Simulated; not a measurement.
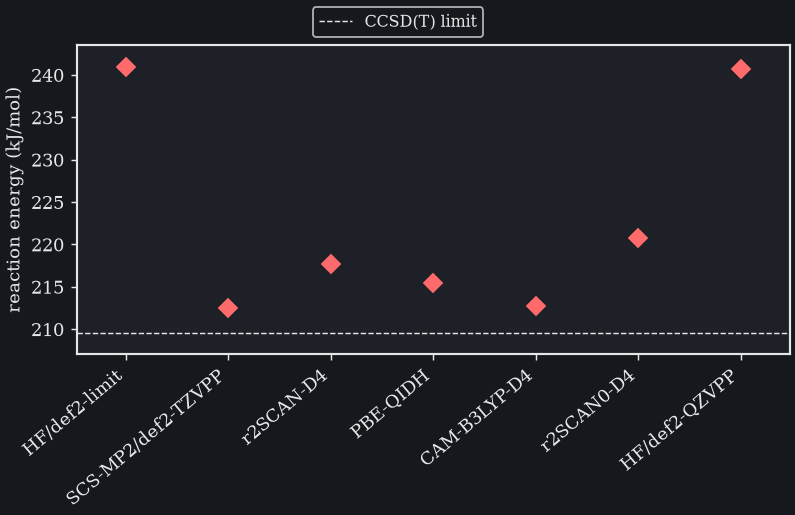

Electronic reaction energy of MgClF ([F][Mg][Cl]) + CH₄ (C) → CH₃FMg ([CH3][Mg][F]) + HCl (Cl) (SMILES in brackets) at several levels (functionals in def2-TZVPP unless a basis is named), isolated molecules at PBE0-D4 triple-zeta geometries, minima by their frequencies, no zero-point or thermal terms. The line is frozen-core CCSD(T) at the basis limit (MP2 extrapolated from triple and quadruple zeta, plus CCSD(T) less MP2 in a smaller set). PBE-QIDH holds a correlation term that converges slowly with the basis, so part of the distance to the limit is basis error. No dispersion term is added to PBE-QIDH. The distance of SCS-MP2/def2-TZVPP to the limit includes basis error.

**What range do the values span, the line included?**

From 209.6 kJ/mol (CCSD(T) limit) to 241.0 kJ/mol (HF/def2-limit).

**What do zero-point energy and temperature add?**

Zero-point change −12.7 kJ/mol; at 298.15 K and 1 bar the CCSD(T) limit plus thermal terms gives an enthalpy of reaction of 197.7 and a free energy of 193.9 kJ/mol (harmonic PBE0-D4 modes, ideal gas).

Note: outer-core shells are correlated without core-valence functions, which makes the correlated values less sure.
